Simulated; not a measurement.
**CH$_{2}$S: geometry relaxation**

- system: CH$_{2}$S, SMILES C=S
- method: CCSD(T)/aug-cc-pVDZ, RHF

The atoms were displaced at random from an optimised geometry. Figures and captions count atoms from 1; the log counts them from 0 in places.

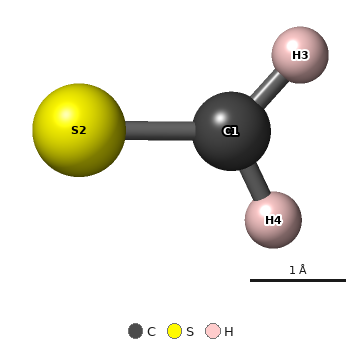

Fig. 1: The starting structure (ball-and-stick view, seen at a tilt; atoms are numbered from 1 in the order of the input). Bond lengths as drawn: C–H 1.07 to 1.08 Å and C–S 1.64 Å.

**Key numbers**

- outcome: converged
- total energy: −436.852777 hartree
- SCF energy: −436.532555 hartree
- MP2 energy: −436.813652 hartree
- CCSD energy: −436.839429 hartree
- correlation energy: −0.320222 hartree
- (T) correction: −0.013348 hartree
- basis functions: 68
- largest force: 0.000 eV/Å
- T1 diagnostic: 0.019
- SCF solution under orbital rotations: stable within restricted orbitals
- hardware: 1 thread of Arm Neoverse V2, 24 GiB of memory available, shared host
- wall time: 25 s
- peak memory: 0.23 GiB

**Input file**
```yaml
crystal:
  periodic: [false, false, false]
  atoms:
    - {symbol: C, position_ang: [-0.126843, -0.001772, -0.049328]}
    - {symbol: S, position_ang: [1.349827, 0.494426, 0.458377]}
    - {symbol: H, position_ang: [-1.022382, -0.218819, 0.518352]}
    - {symbol: H, position_ang: [-0.279599, -0.115159, -1.102787]}
basis:
  gaussian:
    orbitals: aug-cc-pVDZ
scf:
  omitted_lower_state_checks: [cluster_reference, increment]
relax:
  f_tol: 0.003
correlation:
  method: ccsd_t
```

Run as:
```bash
dft run input.yaml --threads 1 --pin off --max-ram 3480MiB --events-out events.jsonl --progress --plain --runs-dir runs
```

**Output**
```
The last accepted step is kept in runs//last_step.txt (removed where the run ends without a failure and the disk answers)
Functional definition: HF
  name "HF"
  exchange = exact_x
  correlation = 0
these checks for a lower state are left out or cut short: cluster_reference, increment
730 factors; integrals over basis functions are off by at most 2.6e-4 eV
mean field evaluation 1: about -11878.0069 eV, gradient 1.2e1 eV
mean field evaluation 2: about -11878.0071 eV, gradient 1.2e1 eV
mean field evaluation 4: about -11878.5918 eV, gradient 1.8e0 eV
mean field evaluation 8: about -11878.6025 eV, gradient 7.1e-4 eV
mean field -11878.60249778 eV, -436.5305901876 hartree, gradient 2.8e-6 eV, S^2 0.000000; 0 other end points of the search recorded, 0 dependent functions left out; unrestricted orbitals would lower it
6 core orbitals not correlated: weight in the atoms' cores, before any rotation towards them, 1.000 or more for the frozen orbitals, at most 0.000 for the correlated occupied ones
reference -11878.60249778 eV, -436.5305901876 hartree; 6, 6 occupied and 56, 56 virtual orbitals, 730 factors
second order -7.62336068 eV of doubles, -0.00000000 eV of singles
cycle   1  -7.98816323 eV  change   -3.6e-1 eV  update   8.2e-2
cycle   2  -8.25586959 eV  change   -2.7e-1 eV  update   2.8e-2
cycle   3  -8.32982660 eV  change   -7.4e-2 eV  update   1.7e-2
cycle   4  -8.32569042 eV  change    4.1e-3 eV  update   5.3e-3
cycle   5  -8.32652100 eV  change   -8.3e-4 eV  update   2.0e-3
cycle   6  -8.32633200 eV  change    1.9e-4 eV  update   4.9e-4
cycle   7  -8.32636029 eV  change   -2.8e-5 eV  update   1.4e-4
cycle   8  -8.32638379 eV  change   -2.4e-5 eV  update   5.5e-5
cycle   9  -8.32636600 eV  change    1.8e-5 eV  update   1.5e-5
cycle  10  -8.32636144 eV  change    4.6e-6 eV  update   4.9e-6
cycle  11  -8.32636319 eV  change   -1.7e-6 eV  update   2.5e-6
perturbative correction -0.35950153 eV, -0.0132114376 hartree
the calculation of the forces begins
relax step   1: F+E_penalty+E_count = -11887.28836250 eV  Δ(F+E_penalty+E_count) = +0.000e0 eV  max|allowed force component| = 1.207e0 eV/Å  Δτ_max = 0.0000 Å  (36 SCF iters, accepted)
these checks for a lower state are left out or cut short: starts, cluster_reference, orbital_swaps, neighbouring_geometries, increment
730 factors; integrals over basis functions are off by at most 4.3e-4 eV
mean field evaluation 16: about -11878.1842 eV, gradient 3.2e-3 eV
mean field -11878.18423379 eV, -436.5152192695 hartree, gradient 2.0e-6 eV, S^2 0.000000; 0 other end points of the search recorded, 0 dependent functions left out; unrestricted orbitals would lower it
6 core orbitals not correlated: weight in the atoms' cores, before any rotation towards them, 1.000 or more for the frozen orbitals, at most 0.000 for the correlated occupied ones
reference -11878.18423379 eV, -436.5152192695 hartree; 6, 6 occupied and 56, 56 virtual orbitals, 730 factors
second order -7.76500957 eV of doubles, -0.00000000 eV of singles
cycle   1  -8.10224008 eV  change   -3.4e-1 eV  update   8.6e-2
cycle   2  -8.38509503 eV  change   -2.8e-1 eV  update   3.0e-2
cycle   3  -8.47014064 eV  change   -8.5e-2 eV  update   1.8e-2
cycle   4  -8.46683233 eV  change    3.3e-3 eV  update   5.7e-3
cycle   5  -8.46816971 eV  change   -1.3e-3 eV  update   2.3e-3
cycle   6  -8.46783343 eV  change    3.4e-4 eV  update   6.5e-4
cycle   7  -8.46787688 eV  change   -4.3e-5 eV  update   2.2e-4
cycle   8  -8.46789814 eV  change   -2.1e-5 eV  update   1.1e-4
cycle   9  -8.46786034 eV  change    3.8e-5 eV  update   5.9e-5
cycle  10  -8.46785469 eV  change    5.6e-6 eV  update   4.0e-5
cycle  11  -8.46787051 eV  change   -1.6e-5 eV  update   2.5e-5
cycle  12  -8.46786509 eV  change    5.4e-6 eV  update   1.3e-5
cycle  13  -8.46787109 eV  change   -6.0e-6 eV  update   5.3e-6
cycle  14  -8.46786699 eV  change    4.1e-6 eV  update   2.2e-6
perturbative correction -0.38379397 eV, -0.0141041682 hartree
the calculation of the forces begins
relax step   2: F+E_penalty+E_count = -11887.03589475 eV  Δ(F+E_penalty+E_count) = +2.525e-1 eV  max|allowed force component| = 2.690e0 eV/Å  Δτ_max = 0.1924 Å  (39 SCF iters, rejected (line search))
these checks for a lower state are left out or cut short: starts, cluster_reference, orbital_swaps, neighbouring_geometries, increment
730 factors; integrals over basis functions are off by at most 2.8e-4 eV
mean field -11878.65898193 eV, -436.5326659417 hartree, gradient 3.0e-6 eV, S^2 0.000000; 0 other end points of the search recorded, 0 dependent functions left out; unrestricted orbitals would lower it
6 core orbitals not correlated: weight in the atoms' cores, before any rotation towards them, 1.000 or more for the frozen orbitals, at most 0.000 for the correlated occupied ones
reference -11878.65898193 eV, -436.5326659417 hartree; 6, 6 occupied and 56, 56 virtual orbitals, 730 factors
second order -7.64566286 eV of doubles, -0.00000000 eV of singles
cycle   1  -8.00524242 eV  change   -3.6e-1 eV  update   8.2e-2
cycle   2  -8.27455526 eV  change   -2.7e-1 eV  update   2.8e-2
cycle   3  -8.34948910 eV  change   -7.5e-2 eV  update   1.7e-2
cycle   4  -8.34565588 eV  change    3.8e-3 eV  update   5.2e-3
cycle   5  -8.34654278 eV  change   -8.9e-4 eV  update   2.0e-3
cycle   6  -8.34631815 eV  change    2.2e-4 eV  update   4.9e-4
cycle   7  -8.34634535 eV  change   -2.7e-5 eV  update   1.4e-4
cycle   8  -8.34636604 eV  change   -2.1e-5 eV  update   5.4e-5
cycle   9  -8.34634790 eV  change    1.8e-5 eV  update   1.4e-5
cycle  10  -8.34634383 eV  change    4.1e-6 eV  update   4.0e-6
cycle  11  -8.34634518 eV  change   -1.4e-6 eV  update   1.2e-6
perturbative correction -0.36253788 eV, -0.0133230213 hartree
the calculation of the forces begins
relax step   3: F+E_penalty+E_count = -11887.36786499 eV  Δ(F+E_penalty+E_count) = -7.950e-2 eV  max|allowed force component| = 1.874e-1 eV/Å  Δτ_max = 0.0792 Å  (35 SCF iters, accepted)
these checks for a lower state are left out or cut short: starts, cluster_reference, orbital_swaps, neighbouring_geometries, increment
730 factors; integrals over basis functions are off by at most 2.9e-4 eV
mean field evaluation 32: about -11878.6624 eV, gradient 2.7e-6 eV
mean field -11878.66235937 eV, -436.5327900604 hartree, gradient 2.7e-6 eV, S^2 0.000000; 0 other end points of the search recorded, 0 dependent functions left out; unrestricted orbitals would lower it
6 core orbitals not correlated: weight in the atoms' cores, before any rotation towards them, 1.000 or more for the frozen orbitals, at most 0.000 for the correlated occupied ones
reference -11878.66235937 eV, -436.5327900604 hartree; 6, 6 occupied and 56, 56 virtual orbitals, 730 factors
second order -7.64384738 eV of doubles, -0.00000000 eV of singles
cycle   1  -8.00508144 eV  change   -3.6e-1 eV  update   8.2e-2
cycle   2  -8.27396959 eV  change   -2.7e-1 eV  update   2.8e-2
cycle   3  -8.34834369 eV  change   -7.4e-2 eV  update   1.6e-2
cycle   4  -8.34458872 eV  change    3.8e-3 eV  update   5.2e-3
cycle   5  -8.34545984 eV  change   -8.7e-4 eV  update   2.0e-3
cycle   6  -8.34524097 eV  change    2.2e-4 eV  update   4.9e-4
cycle   7  -8.34526482 eV  change   -2.4e-5 eV  update   1.4e-4
cycle   8  -8.34528739 eV  change   -2.3e-5 eV  update   5.4e-5
cycle   9  -8.34526950 eV  change    1.8e-5 eV  update   1.4e-5
cycle  10  -8.34526578 eV  change    3.7e-6 eV  update   4.0e-6
perturbative correction -0.36151819 eV, -0.0132855486 hartree
the calculation of the forces begins
relax step   4: F+E_penalty+E_count = -11887.36914334 eV  Δ(F+E_penalty+E_count) = -1.278e-3 eV  max|allowed force component| = 1.929e-1 eV/Å  Δτ_max = 0.0094 Å  (29 SCF iters, accepted)
these checks for a lower state are left out or cut short: starts, cluster_reference, orbital_swaps, neighbouring_geometries, increment
730 factors; integrals over basis functions are off by at most 2.9e-4 eV
mean field -11878.65524880 eV, -436.5325287518 hartree, gradient 1.3e-6 eV, S^2 0.000000; 0 other end points of the search recorded, 0 dependent functions left out; unrestricted orbitals would lower it
6 core orbitals not correlated: weight in the atoms' cores, before any rotation towards them, 1.000 or more for the frozen orbitals, at most 0.000 for the correlated occupied ones
reference -11878.65524880 eV, -436.5325287518 hartree; 6, 6 occupied and 56, 56 virtual orbitals, 730 factors
second order -7.64954040 eV of doubles, -0.00000000 eV of singles
cycle   1  -8.00852472 eV  change   -3.6e-1 eV  update   8.3e-2
cycle   2  -8.27853993 eV  change   -2.7e-1 eV  update   2.8e-2
cycle   3  -8.35416497 eV  change   -7.6e-2 eV  update   1.7e-2
cycle   4  -8.35030573 eV  change    3.9e-3 eV  update   5.3e-3
cycle   5  -8.35120143 eV  change   -9.0e-4 eV  update   2.0e-3
cycle   6  -8.35097444 eV  change    2.3e-4 eV  update   5.0e-4
cycle   7  -8.35099973 eV  change   -2.5e-5 eV  update   1.4e-4
cycle   8  -8.35102161 eV  change   -2.2e-5 eV  update   5.5e-5
cycle   9  -8.35100353 eV  change    1.8e-5 eV  update   1.4e-5
cycle  10  -8.35099959 eV  change    3.9e-6 eV  update   4.0e-6
cycle  11  -8.35100074 eV  change   -1.2e-6 eV  update   1.3e-6
perturbative correction -0.36339342 eV, -0.0133544618 hartree
the calculation of the forces begins
relax step   5: F+E_penalty+E_count = -11887.36964296 eV  Δ(F+E_penalty+E_count) = -4.996e-4 eV  max|allowed force component| = 1.762e-2 eV/Å  Δτ_max = 0.0029 Å  (31 SCF iters, accepted)
these checks for a lower state are left out or cut short: starts, cluster_reference, orbital_swaps, neighbouring_geometries, increment
730 factors; integrals over basis functions are off by at most 2.9e-4 eV
mean field -11878.65597235 eV, -436.5325553418 hartree, gradient 2.9e-6 eV, S^2 0.000000; 0 other end points of the search recorded, 0 dependent functions left out
6 core orbitals not correlated: weight in the atoms' cores, before any rotation towards them, 1.000 or more for the frozen orbitals, at most 0.000 for the correlated occupied ones
reference -11878.65597235 eV, -436.5325553418 hartree; 6, 6 occupied and 56, 56 virtual orbitals, 730 factors
second order -7.64902611 eV of doubles, -0.00000000 eV of singles
cycle   1  -8.00820862 eV  change   -3.6e-1 eV  update   8.3e-2
cycle   2  -8.27811321 eV  change   -2.7e-1 eV  update   2.8e-2
cycle   3  -8.35361401 eV  change   -7.6e-2 eV  update   1.7e-2
cycle   4  -8.34976654 eV  change    3.8e-3 eV  update   5.3e-3
cycle   5  -8.35065995 eV  change   -8.9e-4 eV  update   2.0e-3
cycle   6  -8.35043324 eV  change    2.3e-4 eV  update   5.0e-4
cycle   7  -8.35045965 eV  change   -2.6e-5 eV  update   1.4e-4
cycle   8  -8.35048132 eV  change   -2.2e-5 eV  update   5.5e-5
cycle   9  -8.35046277 eV  change    1.9e-5 eV  update   1.4e-5
cycle  10  -8.35045897 eV  change    3.8e-6 eV  update   4.0e-6
cycle  11  -8.35046038 eV  change   -1.4e-6 eV  update   1.3e-6
perturbative correction -0.36321755 eV, -0.0133479989 hartree
the calculation of the forces begins
relax step   6: F+E_penalty+E_count = -11887.36965028 eV  Δ(F+E_penalty+E_count) = -7.319e-6 eV  max|allowed force component| = 3.398e-4 eV/Å  Δτ_max = 0.0005 Å  (24 SCF iters, accepted)
these checks for a lower state are left out or cut short: cluster_reference, increment
730 factors; integrals over basis functions are off by at most 2.9e-4 eV
mean field -11878.65597235 eV, -436.5325553418 hartree, gradient 2.9e-6 eV, S^2 0.000000; 1 other end points of the search recorded, 0 dependent functions left out; unrestricted orbitals would lower it
6 core orbitals not correlated: weight in the atoms' cores, before any rotation towards them, 1.000 or more for the frozen orbitals, at most 0.000 for the correlated occupied ones
reference -11878.65597235 eV, -436.5325553418 hartree; 6, 6 occupied and 56, 56 virtual orbitals, 730 factors
second order -7.64902611 eV of doubles, -0.00000000 eV of singles
cycle   1  -8.00820862 eV  change   -3.6e-1 eV  update   8.3e-2
cycle   2  -8.27811321 eV  change   -2.7e-1 eV  update   2.8e-2
cycle   3  -8.35361401 eV  change   -7.6e-2 eV  update   1.7e-2
cycle   4  -8.34976653 eV  change    3.8e-3 eV  update   5.3e-3
cycle   5  -8.35065996 eV  change   -8.9e-4 eV  update   2.0e-3
cycle   6  -8.35043326 eV  change    2.3e-4 eV  update   5.0e-4
cycle   7  -8.35045957 eV  change   -2.6e-5 eV  update   1.4e-4
cycle   8  -8.35048136 eV  change   -2.2e-5 eV  update   5.5e-5
cycle   9  -8.35046281 eV  change    1.9e-5 eV  update   1.4e-5
cycle  10  -8.35045891 eV  change    3.9e-6 eV  update   4.0e-6
cycle  11  -8.35046041 eV  change   -1.5e-6 eV  update   1.3e-6
```

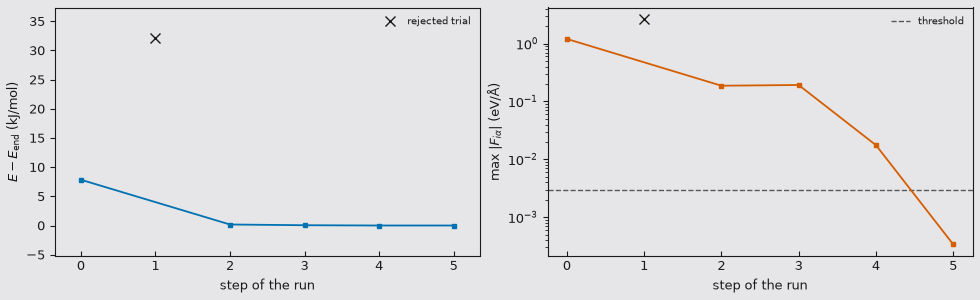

Fig. 2: Progress of the relaxation, step by step (the first geometry is step 0 here and step 1 in the log).

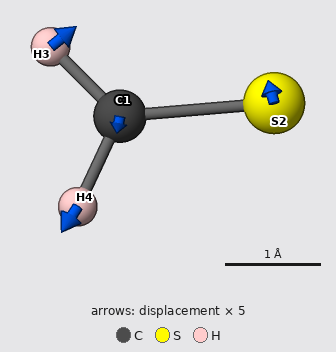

Fig. 3: The starting structure with the displacements as blue arrows, magnified 5 times (ball-and-stick view, seen at an oblique angle). The two geometries are laid on each other by the best rigid fit. H3 moves most after the best rigid fit: 0.071 Å. Largest moves by element: H 0.071 Å, S 0.053 Å, C 0.039 Å. Among the contacts that change: C1–H4 1.070 → 1.101 Å, C1–H3 1.082 → 1.101 Å. Among the angles that change: S2–C1–H3 130.1° → 121.7°, H3–C1–H4 112.1° → 116.6°, S2–C1–H4 117.8° → 121.7°. The energy falls by 7.84 kJ/mol in 5 geometry steps. Largest force component: 1.2 eV/Å at the start, 0.00034 eV/Å at the end. The line search rejected the trial step at point 1 (counted from 0) and went back. (Atoms are counted from 1 in the order of the input.)

```
perturbative correction -0.36321757 eV, -0.0133479993 hartree
the calculation of the forces begins
Total energy: -11887.36965033 eV, -436.8527771012 hartree
Atom 0 at    -0.126779     0.003970    -0.087537 Å, force     0.000041    -0.000001    -0.000251 eV/Å
Atom 1 at     1.324445     0.488016     0.504887 Å, force     0.000195     0.000063     0.000067 eV/Å
Atom 2 at    -0.981060    -0.205261     0.574746 Å, force    -0.000308    -0.000070     0.000340 eV/Å
Atom 3 at    -0.295604    -0.128049    -1.167483 Å, force     0.000072     0.000008    -0.000156 eV/Å
Dipole moment:    -0.317115    -0.105771    -0.129453 e Å
Checks for a lower state left out: cluster_reference, increment
```

**Trajectory as extended XYZ (Å, eV, eV/Å), 6 frames, from step=1 to step=6**
```
4
Properties=species:S:1:pos:R:3:forces:R:3 step=1 energy=-11887.28836
C    -0.1268   -0.0018   -0.0493    0.5090   0.2433  -0.1999
S     1.3498    0.4944    0.4584   -0.1198  -0.0334   0.4429
H    -1.0224   -0.2188    0.5184   -0.2308  -0.0350   0.9638
H    -0.2796   -0.1152   -1.1028   -0.1585  -0.1749  -1.2068
4
Properties=species:S:1:pos:R:3:forces:R:3 step=2 energy=-11887.03590 accepted=F
C    -0.1805    0.1807   -0.0783    0.3694  -2.6905  -0.3246
S     1.3560    0.4440    0.4834   -0.5059   0.5214   0.1065
H    -0.9897   -0.2841    0.5589    0.3772   1.1582  -0.0917
H    -0.2648   -0.1820   -1.1394   -0.2408   1.0108   0.3098
4
Properties=species:S:1:pos:R:3:forces:R:3 step=3 energy=-11887.36787
C    -0.1327    0.0017   -0.0902    0.1874   0.0674   0.0952
S     1.3183    0.4860    0.5023    0.0541   0.0171   0.0215
H    -0.9766   -0.2033    0.5811   -0.1316  -0.0426  -0.0188
H    -0.2880   -0.1257   -1.1686   -0.1099  -0.0419  -0.0980
4
Properties=species:S:1:pos:R:3:forces:R:3 step=4 energy=-11887.36914
C    -0.1247    0.0047   -0.0864   -0.1929  -0.0667  -0.1026
S     1.3223    0.4873    0.5040    0.1653   0.0554   0.0686
H    -0.9808   -0.2052    0.5743    0.0155   0.0048  -0.0018
H    -0.2958   -0.1281   -1.1673    0.0121   0.0066   0.0358
4
Properties=species:S:1:pos:R:3:forces:R:3 step=5 energy=-11887.36964
C    -0.1268    0.0040   -0.0876    0.0150   0.0051   0.0081
S     1.3248    0.4882    0.5051   -0.0176  -0.0059  -0.0078
H    -0.9811   -0.2053    0.5745   -0.0004   0.0002   0.0041
H    -0.2959   -0.1281   -1.1674    0.0030   0.0006  -0.0044
4
Properties=species:S:1:pos:R:3:forces:R:3 step=6 energy=-11887.36965
C    -0.1268    0.0040   -0.0875    0.0000   0.0000  -0.0003
S     1.3244    0.4880    0.5049    0.0002   0.0001   0.0001
H    -0.9811   -0.2053    0.5747   -0.0003  -0.0001   0.0003
H    -0.2956   -0.1280   -1.1675    0.0001   0.0000  -0.0002
```
